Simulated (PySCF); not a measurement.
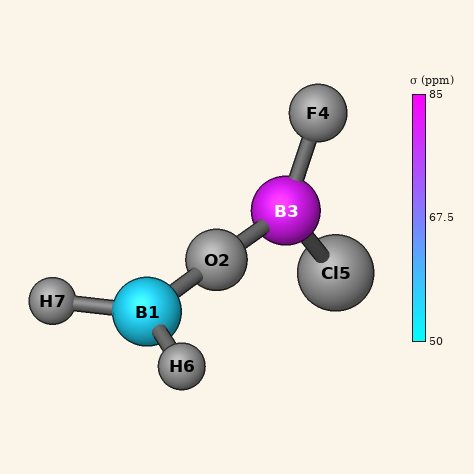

Atoms are coloured by their isotropic NMR shieldings (B only, the others grey). The computed structure is the end point of a PBE0-D3(BJ)/def2-SVP optimisation. No frequency run is at hand to confirm it as a minimum. Level of theory: GIAO PBE0/pcSseg-1 NMR shielding, non-relativistic, gas phase (PySCF 2.14.0).

Give the isotropic NMR shieldings of the B atoms atom by atom.

```json
{"atom": "B1", "σ (ppm)": "54.9"}
{"atom": "B3", "σ (ppm)": "81.1"}
```

Run time: the PBE0/pcSseg-1 NMR shielding run behind this (7 atoms in its input) needed 5.1 s on one thread (processor not recorded).
